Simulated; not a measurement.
# 1T-MgF2 monolayer in a perpendicular field, part 2 of 2

Wanted: the out-of-plane response of the 1T-MgF2 monolayer. A positive field points along +c.

Plane-wave DFT, PBE-D3(BJ), built-in PAW (set soft_1); PAW set soft_1.

So far. Step 2 (Relaxing the slab): The lattice constant a goes from 3.100 to 3.096 Å.

## Step 3: Atoms held, field 0

A sawtooth potential applies the field, turning back in the middle of the vacuum. With the dipole correction the typed value is the field outside the slab. The induced dipole is small, so the SCF threshold is tight.

The cell differs from the one that the last finished run ended in (c 34.589 → 19.893 Å).

input.yaml reads:

```yaml
crystal:
  lattice:
    - [3.0956096548, 0.0, 0.0]
    - [-1.5478048274, 2.6808766013, 0.0]
    - [0.0, 0.0, 19.8930275148]
  atoms:
    - { symbol: F, position: [0.6666666667, 0.3333333333, 0.4524198236] }
    - { symbol: Mg, position: [0.0, 0.0, 0.5] }
    - { symbol: F, position: [0.3333333333, 0.6666666667, 0.5475801764] }
kpoints:
  mp_grid: { grid: [18, 18, 1] }
  band_path:
    path: [[0, 0, 0], [0.5, 0, 0], [0.33333333, 0.33333333, 0], [0, 0, 0]]
    npoints: 16
hamiltonian:
  xc: pbe
  dispersion: d3bj
  pseudopotentials: { kind: paw, paw: { folder: soft_1 } }
scf:
  occupations: { method: fermi_dirac, width: 0.02585 }
  convergence: { dr2_threshold: 1.0e-10 }
efield:
  axis: 3
  dipole_correction: true
  ramp_position: 0.97
  ramp_width: 0.06
  amplitude: 0
output:
  dos: { projected: true, e_range: [-6, 5] }
  write_potential: true
  write_density: true
  volumetric_format: npy
  elf: true
```

Command:

```console
$ dft run input.yaml --threads 2 --pin off --max-ram 3072MiB --backend cpu --events-out ev --progress --plain --runs-dir out
```

Numbers of over 12 decimals in the logs are rounded to 6 here.

The program printed:

```text
[...]
Crystal: 3 atoms, lattice volume = 165.091 Å³
Basis set: ecut = 420 eV, 3187 PW (Γ)
Bands: 16, of which v1, the nominal top of the filled ones, is band 12 counted from 1 (11 counted from 0)
Symmetry: 6 space group operations
k-points: 37 of 324 (time reversal used)
[...]
SCF iter   1: F=—  HF=-3546.824311 eV  |F-HF|=—  |Δ(HF+E_count)|=         —  Δρ=5.55e-2  dr2=4.51e0  ethr=3.10e-3  p=0.000 e·Å  D=7.27e-14 V/Å  ΔV_dip=-0.00 eV  dr2_dipole=5.97e-10  V_vac-E_F(+/−)=8.44/8.44 eV  ⟨swp⟩=7.5  Hψ=3726  notcnv=0
efield: sawtooth ramp at fractional position 0.9700 (set: `efield.ramp_position`, or a place that a band, a saddle search or an elastic batch's reference lends), width 0.0600; the density the first Hamiltonian is built on has a dipole p = 0.000 e·Å; the dipole correction subtracts the counter field D = 7.27e-14 V/Å, which shifts the + side's vacuum level by -0.00 eV against the − side's; the planar-averaged density in the ramp window peaks in size at 5.7e-6 e/Å³
[...]
SCF iter   2: F=—  HF=-3545.649285 eV  |F-HF|=—  |Δ(HF+E_count)|=    1.18e0  Δρ=3.25e-2  dr2=6.48e-1  ethr=3.10e-3  p=-0.000 e·Å  D=-1.81e-5 V/Å  ΔV_dip=0.00 eV  dr2_dipole=6.13e-10  V_vac-E_F(+/−)=5.98/5.98 eV  ⟨swp⟩=3.7  Hψ=1626  notcnv=0
[...]
SCF iter  10: F=-3545.483506 eV  HF=-3545.483506 eV  |F-HF|=1.18e-11  |Δ(HF+E_count)|=  9.73e-11  Δρ=7.56e-8  dr2=6.98e-12  ethr=1.00e-12  p=-0.000 e·Å  D=-4.51e-7 V/Å  ΔV_dip=0.00 eV  dr2_dipole=4.55e-13  V_vac-E_F(+/−)=5.98/5.98 eV  ⟨swp⟩=6.6  Hψ=2348  notcnv=0
SCF 1 converged in 10 iterations: F = -3545.483506 eV  dr2 = 6.98e-12
[...]
NSCF: frozen V_eff on 49 k-points
efield: sawtooth ramp at fractional position 0.9700 (kept from the solve that this one continues, or follows in the run), width 0.0600; the density the first Hamiltonian is built on has a dipole p = -0.000 e·Å; the dipole correction subtracts the counter field D = -4.51e-7 V/Å, which shifts the + side's vacuum level by +0.00 eV against the − side's; the planar-averaged density in the ramp window peaks in size at 6.0e-6 e/Å³
[...]
SCF converged after 10 iterations
Free energy (F): -3545.483506 eV
[...]
Internal energy: -3545.483506 eV  (E = F + TS)
E sigma→0 (E₀):  -3545.483506 eV
Fermi energy:    -3.629050 eV
Dipole field:    D = 0.000001 V/Å  (p = 0.000001 e·Å, saw-weighted, corrected)
Work function:   Φ+ = 5.9783 eV   Φ− = 5.9782 eV
Levels:          The Fermi level and band energies are counted from a zero that moves with the ramp; work functions are not
[...]
--- Band table (eV; the first three rows and the last of 37) ---
  k-point 0: bands = [... 8 lower, -8.4484, -7.8135, -7.8135, -7.6702, 0.0673, 1.5979, 2.3119, 3.0370]
  k-point 1: bands = [... 8 lower, -8.4597, -7.8623, -7.8193, -7.6294, 0.1727, 1.6607, 2.3776, 3.1037]
  k-point 2: bands = [... 8 lower, -8.4918, -7.9884, -7.8360, -7.5476, 0.4750, 1.8478, 2.5743, 3.3027]
  k-point 36: bands = [... 8 lower, -9.5846, -8.4797, -7.6963, -7.6963, 6.2042, 6.7297, 6.7297, 7.0406]
```

Wall time 10 s (2 threads of Arm Neoverse V1, shared host); peak memory 0.46 GiB.

Numbers from this step:

| Quantity | Value |
| --- | --- |
| gap on the k-mesh | 7.498 eV |
| dipole along the normal | 5.00e-7 e·Å |
| gap along the path | 7.496 eV |
| smallest direct gap along the path | 7.737 eV |
| ionisation energy, upper face | 9.778 eV |
| electron affinity, upper face | 2.282 eV |
| gap, the smaller of path and mesh | 7.496 eV |

Running mean over a fixed 2.5 Å (it still follows the layers) of the planar mean; the ramp of the sawtooth is left out. Table of electron's electrostatic potential energy less the Fermi level by z:

| z (Å) | electron's electrostatic potential energy less the Fermi level (eV) |
| --- | --- |
| 3 | 5.98 |
| 4 | 5.98 |
| 5 | 5.98 |
| 6 | 5.98 |
| 7 | 5.85 |
| 8 | 2.66 |
| 9 | -4.07 |
| 10 | -7.93 |
| 11 | -3.33 |
| 12 | 3.21 |
| 13 | 5.89 |
| 14 | 5.98 |
| 15 | 5.98 |
| 16 | 5.98 |
| 17 | 5.98 |

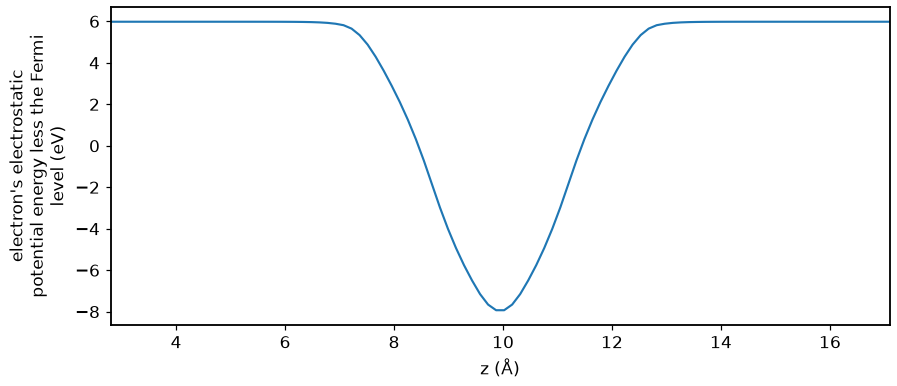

Electron's electrostatic potential energy less the Fermi level, plotted against z.

The density of states has structure finer than the step of the table below, so its rows give means over 0.5 eV, whole bins alone (the curve runs from -6 to 5 eV). Peaks (eV: height): -5.97: 16.0, -5.75: 9.60, -5.17: 5.76, -4.54: 13.2, -4.37: 15.5, -3.82: 15.9.

Density of states against energy, zero at the Fermi level of the run, which the smearing sets inside the gap; means over each step:

| energy (eV) | density of states (states/eV a cell) |
| --- | --- |
| -5.5 | 2.57 |
| -5.0 | 2.84 |
| -4.5 | 6.68 |
| -4.0 | 4.83 |
| -3.5 | 0 |
| -3.0 | 0 |
| -2.5 | 0 |
| -2.0 | 0 |
| -1.5 | 0 |
| -1.0 | 0 |
| -0.5 | 0 |
| 0.0 | 0 |
| 0.5 | 0 |
| 1.0 | 0 |
| 1.5 | 0 |
| 2.0 | 0 |
| 2.5 | 0 |
| 3.0 | 0 |
| 3.5 | 0.0105 |
| 4.0 | 0.225 |
| 4.5 | 0.250 |

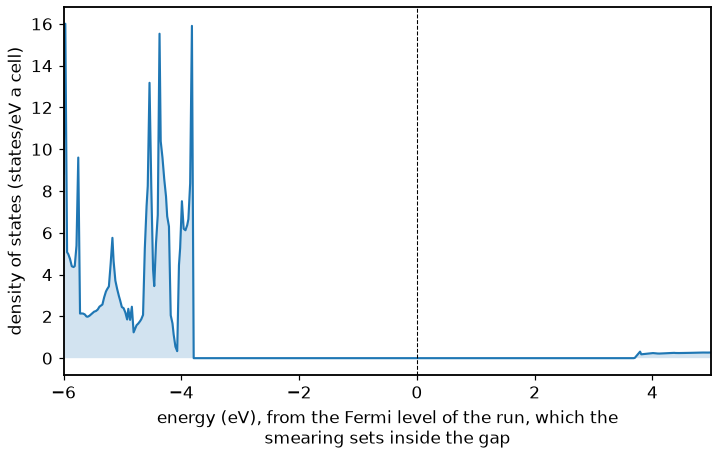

Density of states against energy.

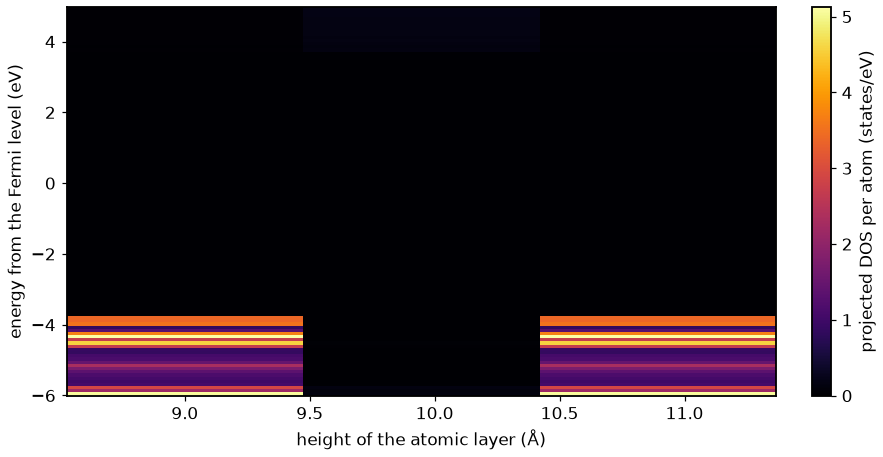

Projected DOS per atom over height of the atomic layer and energy from the Fermi level. Layers: F Mg F from below.

Electronic bands along the path, in eV, zero at the Fermi level of the run, which the smearing sets inside the gap:

| point | band 9 | band 10 | band 11 | band 12 | band 13 | band 14 | band 15 | band 16 |
| --- | --- | --- | --- | --- | --- | --- | --- | --- |
| Γ | -4.82 | -4.18 | -4.18 | -4.04 | 3.70 | 5.23 | 5.94 | 6.67 |
| M | -5.16 | -4.39 | -4.32 | -4.07 | 8.79 | 9.09 | 9.71 | 9.94 |
| K | -5.96 | -4.85 | -4.07 | -4.07 | 9.83 | 10.36 | 10.36 | 10.67 |
| Γ | -4.82 | -4.18 | -4.18 | -4.04 | 3.70 | 5.23 | 5.94 | 6.67 |

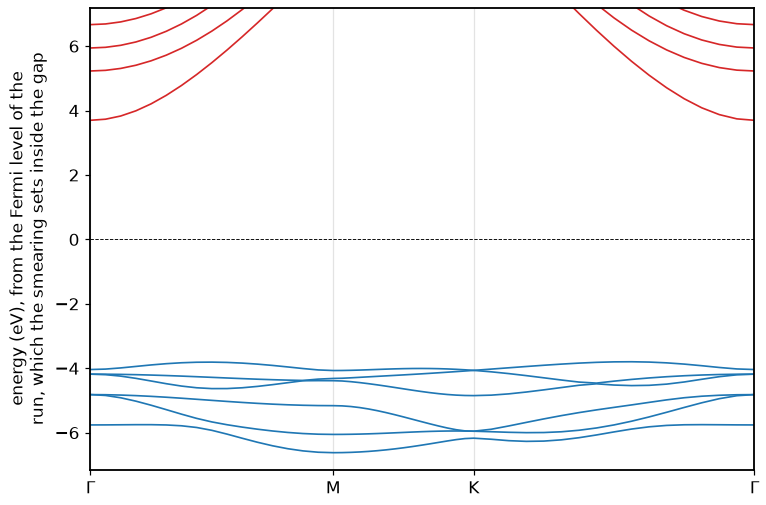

Electronic bands along the path; lines of filled and empty bands in two colours.

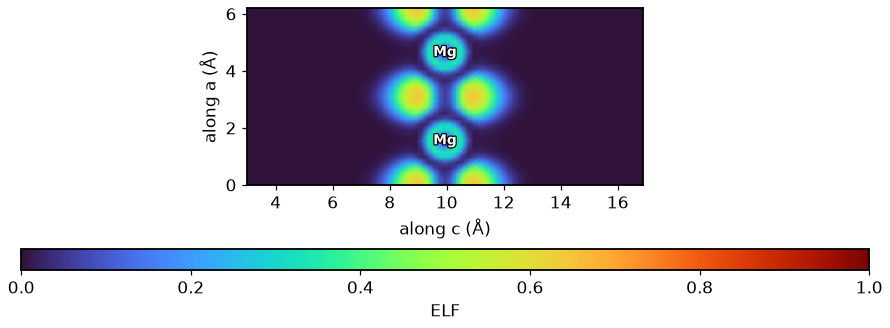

ELF in the ca plane at fractional y = 0.000, with atoms of Mg within 0.2 Å of it. It is the smooth field of the valence electrons, not physical close to the nuclei. The map starts off the cell's origin, so that atoms lie inside it. The far vacuum is left out of the map.

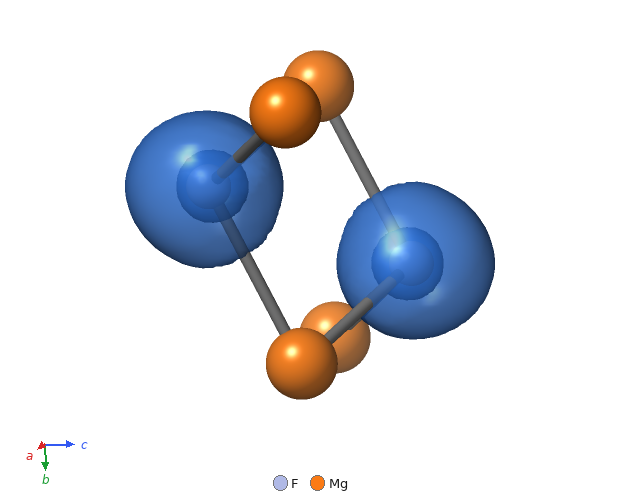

Surface of ELF = 0.74.

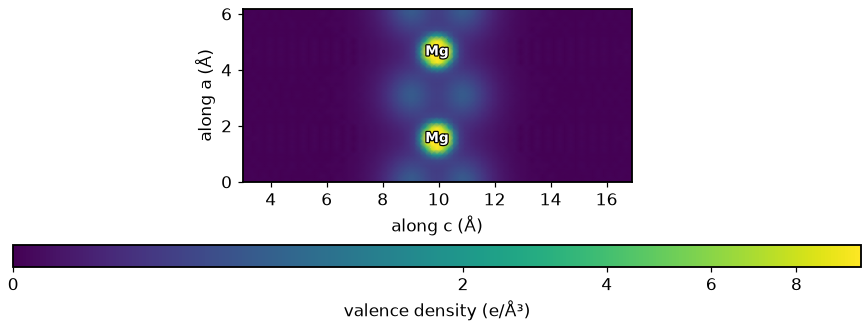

Valence density in the ca plane at fractional y = 0.000, with atoms of Mg within 0.2 Å of it. It is the smooth field of the valence electrons, not physical close to the nuclei. The map starts off the cell's origin, so that atoms lie inside it. The colour scale is stretched toward low values. The far vacuum is left out of the map.

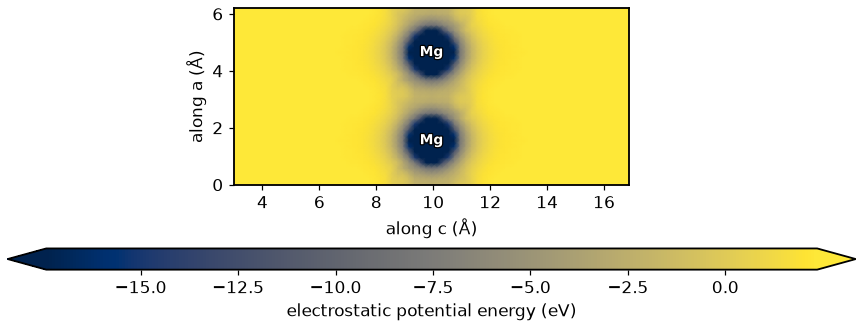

Electrostatic potential energy in the ca plane at fractional y = 0.000, with atoms of Mg within 0.2 Å of it. With pseudopotentials it is smooth inside the atoms' cores, unlike the true potential. The map starts off the cell's origin, so that atoms lie inside it. The far vacuum is left out of the map.

The gap is 7.50 eV, with the valence edge 9.78 eV and the conduction edge 2.28 eV under the upper vacuum level.

## Step 4: Atoms held, field 0.1 V/Å

Edit input.yaml of step 3 so:

```diff
@@ -24,7 +24,6 @@
   dipole_correction: true
-  ramp_position: 0.97
-  ramp_width: 0.06
-  amplitude: 0
+  ramp_position: 0.913
+  ramp_width: 0.1739
+  amplitude: 0.1
 output:
-  dos: { projected: true, e_range: [-6, 5] }
   write_potential: true
@@ -32,2 +31 @@
   volumetric_format: npy
-  elf: true
```

The program printed:

```text
[...]
Crystal: 3 atoms, lattice volume = 165.091 Å³
Basis set: ecut = 420 eV, 3187 PW (Γ)
Bands: 16, of which v1, the nominal top of the filled ones, is band 12 counted from 1 (11 counted from 0)
Symmetry: 6 space group operations
k-points: 37 of 324 (time reversal used)
[...]
--- Band table (eV; the first three rows and the last of 37) ---
  k-point 0: bands = [... 8 lower, -8.4510, -7.8111, -7.8111, -7.6694, 0.0590, 1.5537, 2.1510, 3.0673]
  k-point 1: bands = [... 8 lower, -8.4623, -7.8601, -7.8169, -7.6286, 0.1641, 1.6173, 2.2162, 3.1332]
  k-point 2: bands = [... 8 lower, -8.4944, -7.9862, -7.8337, -7.5468, 0.4651, 1.8071, 2.4115, 3.3301]
  k-point 36: bands = [... 8 lower, -9.5663, -8.4785, -7.7171, -7.6745, 6.1955, 6.6776, 6.7750, 7.0426]
[key lines of the parts left out:]
SCF converged after 10 iterations
Free energy (F): -3545.483978 eV
Fermi energy:    -3.632753 eV
Dipole field:    D = 0.010362 V/Å  (p = 0.009453 e·Å, saw-weighted, corrected)
```

Run time: 9.7 s. Hardware: 2 threads; peak memory 0.43 GiB.

The dipole is 0.00945 e·Å, and the gap 7.487 eV.

## Step 5: Atoms held, field -0.1 V/Å

Edit input.yaml of step 4 so:

```diff
@@ -26,3 +26,3 @@
   ramp_width: 0.1739
-  amplitude: 0.1
+  amplitude: -0.1
 output:
```

The program printed:

```text
[...]
Crystal: 3 atoms, lattice volume = 165.091 Å³
Basis set: ecut = 420 eV, 3187 PW (Γ)
Bands: 16, of which v1, the nominal top of the filled ones, is band 12 counted from 1 (11 counted from 0)
Symmetry: 6 space group operations
k-points: 37 of 324 (time reversal used)
[...]
--- Band table (eV; the first three rows and the last of 37) ---
  k-point 0: bands = [... 8 lower, -8.4512, -7.8112, -7.8112, -7.6695, 0.0589, 1.5536, 2.1511, 3.0674]
  k-point 1: bands = [... 8 lower, -8.4625, -7.8602, -7.8170, -7.6287, 0.1639, 1.6171, 2.2163, 3.1333]
  k-point 2: bands = [... 8 lower, -8.4946, -7.9864, -7.8339, -7.5470, 0.4649, 1.8069, 2.4116, 3.3302]
  k-point 36: bands = [... 8 lower, -9.5664, -8.4787, -7.7173, -7.6746, 6.1954, 6.6774, 6.7749, 7.0424]
[key lines of the parts left out:]
SCF converged after 10 iterations
Free energy (F): -3545.483978 eV
Fermi energy:    -3.632931 eV
Dipole field:    D = -0.010361 V/Å  (p = -0.009453 e·Å, saw-weighted, corrected)
```

The job ended after 9.7 s (2 threads; peak memory 0.43 GiB; 19 s of CPU time).

The dipole is -0.00945 e·Å, and the gap 7.487 eV.

## Step 6: Response, atoms held

This step: plane-wave DFT, PBE-D3(BJ), built-in PAW (set soft_1); response to a field along the normal, atoms held; PAW set soft_1.

The dipoles give the slope, and the difference of two potentials shows where the field is screened.

Numbers from this step:

- equivalent conductor thickness p/(ε₀AE): 2.061 Å
- distance between the outer atoms: 1.893 Å

Table of dipole of the cell by applied field:

| applied field (V/Å) | dipole of the cell (e·Å) |
| --- | --- |
| -0.1000 | -0.00945 |
| 0.0000 | 5.0e-7 |
| 0.1000 | 0.00945 |

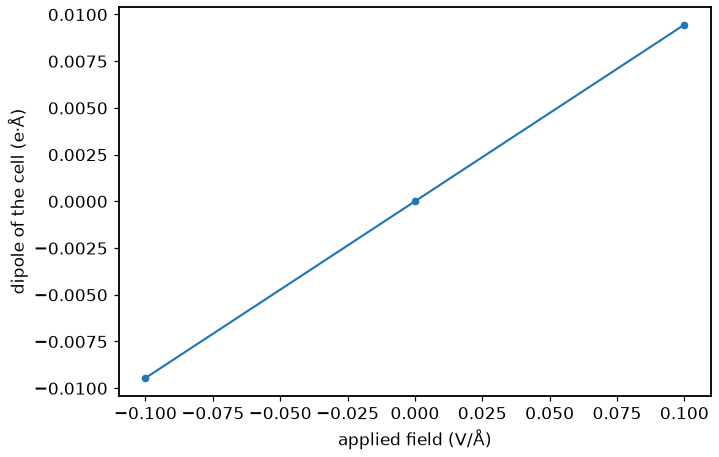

Dipole of the cell, plotted against applied field.

Local field over the applied field, running mean. From the potentials at -0.1 and 0.1 V/Å; running mean over 2.5 Å. Table of local field over applied field by z:

| z (Å) | local field over applied field |
| --- | --- |
| 4.5 | 1.000 |
| 5.0 | 1.000 |
| 5.5 | 0.999 |
| 6.0 | 0.996 |
| 6.5 | 0.983 |
| 7.0 | 0.944 |
| 7.5 | 0.858 |
| 8.0 | 0.745 |
| 8.5 | 0.634 |
| 9.0 | 0.540 |
| 9.5 | 0.462 |
| 10.0 | 0.438 |
| 10.5 | 0.475 |
| 11.0 | 0.559 |
| 11.5 | 0.656 |
| 12.0 | 0.770 |
| 12.5 | 0.880 |
| 13.0 | 0.956 |
| 13.5 | 0.987 |
| 14.0 | 0.997 |
| 14.5 | 0.999 |
| 15.0 | 1.000 |
| 15.5 | 1.000 |

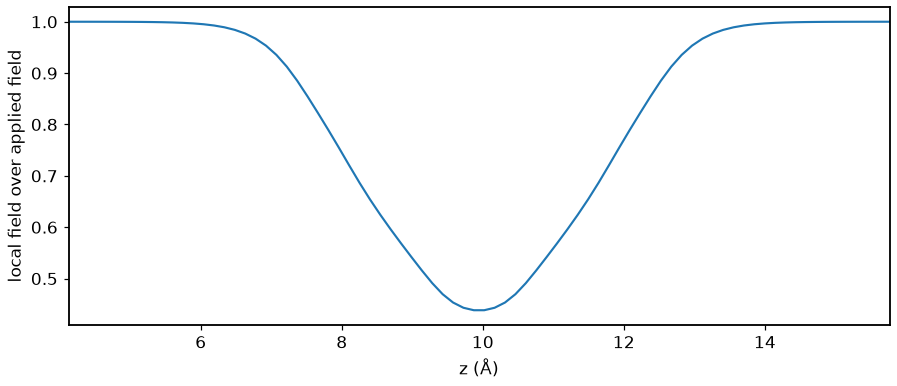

Local field over applied field, plotted against z.

The induced electron density oscillates, so the rows of the table below give means over windows of 0.74 Å about each position, cut where the curve ends. Its maxima inside the range that stand out by 2 % of the span (Å: e/Å³ per V/Å): 8.40: 0.00326, 9.14: 9.9e-4, 10.31: 0.00126, 11.05: -3.8e-4. Its minima: 8.84: 3.8e-4, 9.58: -0.00126, 10.76: -9.9e-4, 11.49: -0.00326.

Electrons, planar mean, per unit field. Induced electron density against z; means over each step:

| z (Å) | induced electron density (e/Å³ per V/Å) |
| --- | --- |
| 4.50 | 1.9e-7 |
| 5.24 | 1.8e-6 |
| 5.98 | 1.6e-5 |
| 6.72 | 1.3e-4 |
| 7.46 | 7.9e-4 |
| 8.20 | 0.00263 |
| 8.94 | 9.1e-4 |
| 9.68 | -5.6e-4 |
| 10.42 | 4.1e-4 |
| 11.16 | -0.00155 |
| 11.90 | -0.00219 |
| 12.64 | -5.0e-4 |
| 13.38 | -7.5e-5 |
| 14.12 | -9.1e-6 |
| 14.86 | -1.0e-6 |
| 15.60 | -1.3e-7 |

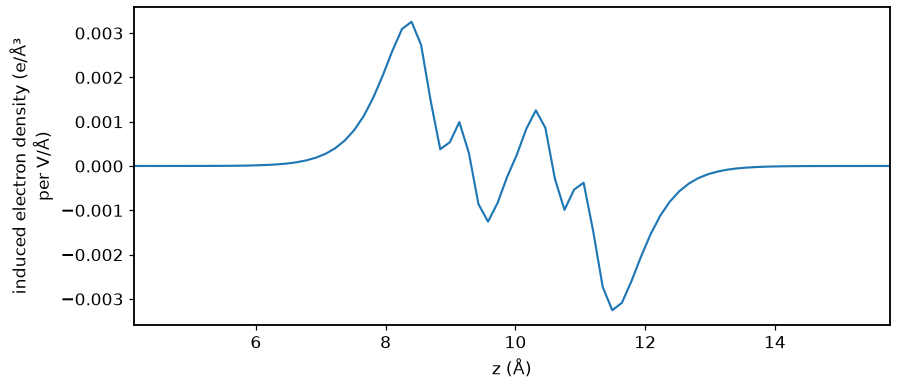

Induced electron density against z.

The smaller of the gaps on the path and on the k-mesh, counted as 0 under 0.03 eV; in a wide-gap layer a fall can come from a state in the tilted vacuum. The gap stays at 7.49 eV for applied field from -0.1 to 0.1 V/Å.

By hand: between -0.1 and 0.1 V/Å the dipole changes by 0.01891 e·Å, a slope of 0.09453 e·Å²/V. A perfect conductor of thickness t has p = ε₀AEt, so t = 180.95 × 0.09453 / 8.299 = 2.06 Å (e/ε₀ = 180.95 V·Å, A in Å²).

The induced dipole is that of a conductor 2.06 Å thick.

## Step 7: Results

- gap without field: 7.50 eV
- ionisation energy, upper face: 9.78 eV
- electron affinity, upper face: 2.28 eV
- equivalent conductor thickness, atoms held: 2.06 Å

What this shows: The induced dipole equals that of a perfect conductor 2.06 Å thick, while the outer atoms lie 1.89 Å apart; an out-of-plane ε follows only once a thickness t is chosen, by 1 − 1/ε = 2.06 Å / t. The gap stays within 0.01 eV of 7.50 eV over the fields run, up to 0.1 V/Å in size. Semilocal functionals give gaps that are too small, and excitons are not included.

[Logs are printed without paths, hosts, clocks, repeated set-up lines and the standing remarks that a program may print on its own settings, such as how far it seeks lower states.]

[Hosts, paths, dates, database ids (printed as entryN), source tags and the programs' standing remarks are cut or masked in the printed files.]

[Maps of the electrostatic potential energy from the program leave out the sawtooth potential of an applied field or a dipole correction, so their vacuum need not be flat; planar profiles and work functions include it.]
